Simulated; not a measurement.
# RbZnH3 (model cell, started as cubic perovskite with Zn in the octahedra), mode at Γ of 132.9i cm⁻¹, pattern of space group no. 8: energy from the parent against largest atomic shift, fitted and tested on a withheld row

System: RbZnH3 (model cell, started as cubic perovskite with Zn in the octahedra), mode at Γ of 132.9i cm⁻¹, pattern of space group no. 8, 2 Rb, 2 Zn and 6 H in the cell. Cell as run: a = 5.430, b = 5.430, c = 5.061 Å, angles 90.0, 90.0, 90.0°, 10 atoms. From the study “What RbZnH3 in P4bm, a phase reached by a soft mode distorts into”.

Method: DFT PBEsol, scalar-relativistic, plane waves, PAW; PAW set soft_1. Settings shared by all rows: cutoff 420 eV, 4×4×4 k-mesh. Each path keeps the symmetry of its pattern, so a lower phase may lie along a pattern not tried. The starting cell was built on a prototype and not taken from a measurement, so the phase need not exist.

Computed values, one withheld:

```
largest atomic shift (Å)  energy from the parent (meV/atom)
                       0                              0.000
                    0.04                             -0.052
                    0.08                             -0.204
                    0.14                             -0.603
                    0.22                                  ?
                    0.32                             -2.392
                    0.45                             -2.826
                     0.6                              0.729
```

Choose a law, fit it, and give the withheld energy from the parent (largest atomic shift = 0.22 Å).

**Law.** Measured from the parent, where it is zero, the energy is expanded in even powers of the amplitude, as for a mode whose two signs are alike. In symbols, E = c2 u² + c4 u⁴ + c6 u⁶, with energy from the parent in meV/atom.

**Fit.** Least squares on 6 rows gives c2 = -32.3914, c4 = 85.1903 and c6 = 28.9184.

| largest atomic shift (Å) | computed | fit | computed − fit |
| --- | --- | --- | --- |
| 0.04 | -0.052 | -0.0516 | -0.0004 |
| 0.08 | -0.204 | -0.2038 | -0.0002 |
| 0.14 | -0.603 | -0.6019 | -0.0011 |
| 0.32 | -2.392 | -2.3925 | 0.0005 |
| 0.45 | -2.826 | -2.8258 | -0.0002 |
| 0.6 | 0.729 | 0.7290 | 0.0000 |

The quadratic term is negative, so the parent is unstable along this mode; the fit's minimum lies at u = 0.418 Å, 2.9 meV/atom down.

**Prediction.** At largest atomic shift = 0.22 Å the law predicts -1.3649 meV/atom. The computed value is -1.365 meV/atom, within one unit of its last digit of the prediction. The row lies between fitted rows, so this is an interpolation. The miss is of the size of the rounding of the printed values.

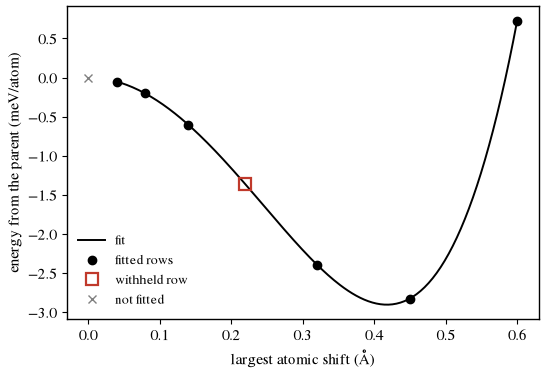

The rows, the fitted law and the withheld row.

Measured cost of this study's runs, whether or not they are used above (PBEsol, RbZnH3, cutoff 420 eV), all on 8 threads of Intel Xeon at 2.80GHz (Skylake/Cascade Lake), shared host:

| run | atoms | k-mesh | q-mesh | runs | wall time |
| --- | --- | --- | --- | --- | --- |
| SCF | 5 | 4×4×4 | – | 1 | 0.46 s |
| cell relaxation | 5 | 10×10×10 to 12×12×12 | – | 3 | 1.4 to 4.3 s each |
| DFPT phonons | 5 | 12×12×12 | various | 2 | 18 s to 6.7 min each |
| SCF | 10 | 4×4×4 to 10×8×8 | – | 21 | 1.4 to 2.9 s each |
| cell relaxation | 10 | 4×4×4 to 10×8×8 | – | 4 | 2.7 to 59 s each |
| DFPT phonons | 10 | 4×4×4 to 6×6×8 | – | 2 | 32 to 88 s each |
| SCF | 20 | 8×8×8 | – | 7 | 7.7 to 9.7 s each |
| cell relaxation | 20 | 8×8×8 | – | 1 | 63 s |

[Logs are printed without paths, hosts, clocks, repeated set-up lines and the standing remarks that a program may print on its own settings, such as how far it seeks lower states.]

[Hosts, paths, dates, database ids (printed as entryN), source tags and the programs' standing remarks are cut or masked in the printed files.]
